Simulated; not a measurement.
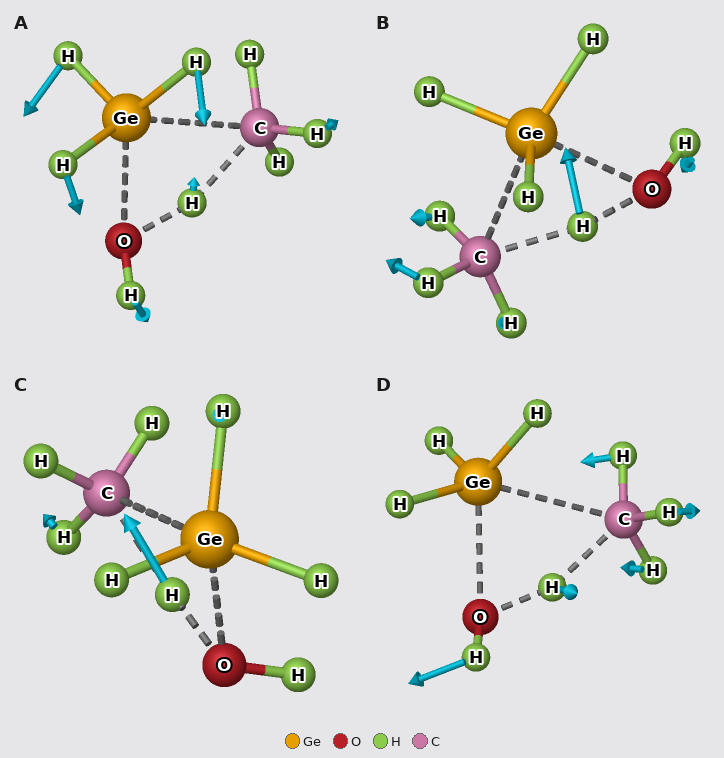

4 normal modes of one molecule or complex, as arrows. Broken sticks mark bonds that form or break. Harmonic vibrations computed with RKS PBE0-D4/def2-TZVP at a stationary point of the same level. It is a saddle point of order 1.

> Match the panels to the wavenumbers 1312i cm⁻¹, 413 cm⁻¹, 834 cm⁻¹, 1311 cm⁻¹.

A: 834 cm⁻¹
B: 1311 cm⁻¹
C: 1312i cm⁻¹
D: 413 cm⁻¹

Timing: the PBE0-D4/def2-TZVP vibrational analysis behind this (11 atoms in its input) took 69 s (wall time) on 4 threads of Arm Neoverse V2. The host was shared, and the program was a development build.
